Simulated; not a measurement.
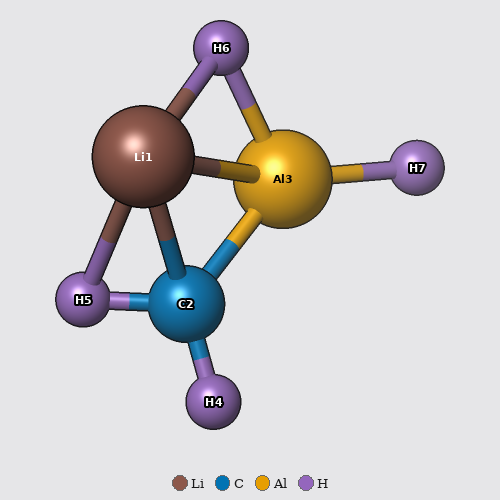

The system is CH₄AlLi (SMILES [Li][CH2][AlH2]) with the probe Li+; the picture shows it without the atoms that are moved over the map. 
- The probe is moved over the plane through the molecule's long axis and the normal of its main plane.
- The first coordinate is: x of the probe's Li atom; the second: z of the probe's Li atom.
- Nothing is relaxed (molecule and probe rigid).
- The scan uses a 21 × 15 grid. At 69 points there is no value (left out of the scan, as a rule where atoms come close).
- Energies are in kJ/mol, from the lowest grid point.
- The calculation used RKS PBE0-D4/def2-TZVP.

Range: x of the probe's Li atom from −5.50 to 5.50 Å; z of the probe's Li atom from −3.85 to 3.85 Å.

**What landscape does the calculation give?**

The lowest grid point is at x of the probe's Li atom = −3.85 Å, z of the probe's Li atom = −0.55 Å [nearest 1 H at 1.77 Å]. The highest grid point, x of the probe's Li atom = 3.30 Å, z of the probe's Li atom = 0.55 Å [nearest 1 Li at 2.11 Å], lies 261 kJ/mol above the lowest.

| z of the probe's Li atom ↓, x of the probe's Li atom → | −4.95 | −3.85 | −2.75 | −1.65 | −0.55 | 0.55 | 1.65 | 2.75 | 3.85 | 4.95 |
| --- | --- | --- | --- | --- | --- | --- | --- | --- | --- | --- |
| 3.85 | 100 | 90 | 77 | 66 | 70 | 94 | 126 | 147 | 153 | 150 |
| 3.30 | 94 | 80 | 61 | 45 | 47 | 84 | 132 | 158 | 161 | 155 |
| 2.75 | 88 | 68 | 44 | 34 | 36 | 81 | 149 | 178 | 169 | 159 |
| 2.20 | 80 | 54 | 38 | 52 | 46 | 89 | 182 | 203 | 179 | 163 |
| 1.65 | 72 | 40 | 47 | – | – | – | – | 243 | 191 | 166 |
| 1.10 | 63 | 27 | 95 | – | – | – | – | – | 200 | 167 |
| 0.55 | 54 | 12 | – | – | – | – | – | – | 206 | 167 |
| 0.00 | 47 | 3 | – | – | – | – | – | – | 202 | 165 |
| −0.55 | 44 | 0 | – | – | – | – | – | – | 189 | 160 |
| −1.10 | 47 | 1 | – | – | – | – | – | – | 171 | 155 |
| −1.65 | 54 | 11 | 37 | – | – | – | – | 172 | 154 | 150 |
| −2.20 | 63 | 26 | 12 | 35 | 34 | 39 | 100 | 131 | 141 | 145 |
| −2.75 | 74 | 47 | 27 | 29 | 25 | 35 | 79 | 116 | 132 | 142 |
| −3.30 | 83 | 65 | 51 | 43 | 37 | 49 | 80 | 111 | 130 | 139 |
| −3.85 | 90 | 79 | 70 | 63 | 61 | 68 | 89 | 113 | 129 | 137 |

The table holds every second grid line.

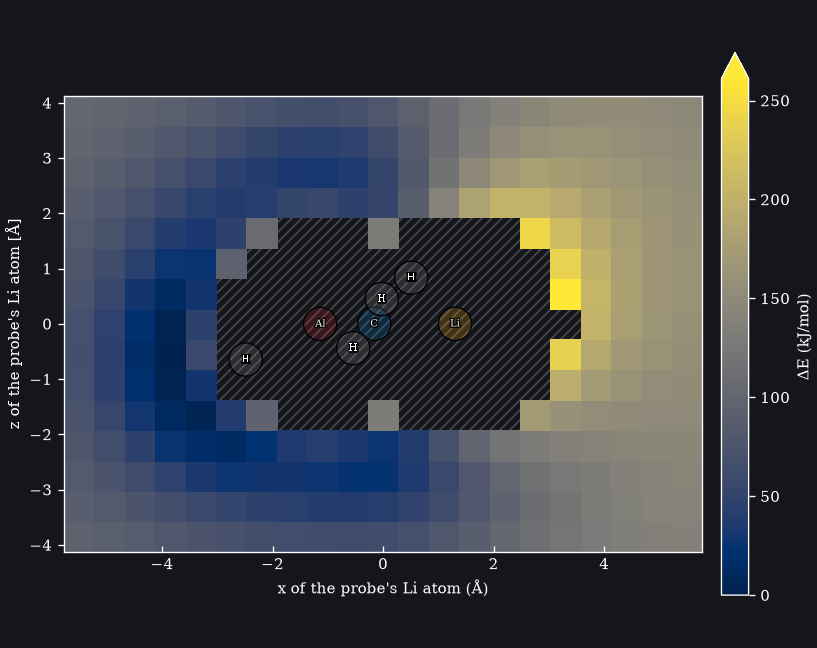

In the figure: one coloured cell a grid point, labelled circles for the molecule's atoms, projected on the plane, one colour for all values above the top of the scale, hatched blanks where no value was computed.

Each point was launched as `dft run input.yaml --threads 1 --pin off --max-ram 2560MiB --backend cpu --events-out ev --progress --plain --runs-dir out`. The whole map (246 points run) took 17 min on 1 thread of Arm Neoverse V2 (shared host).
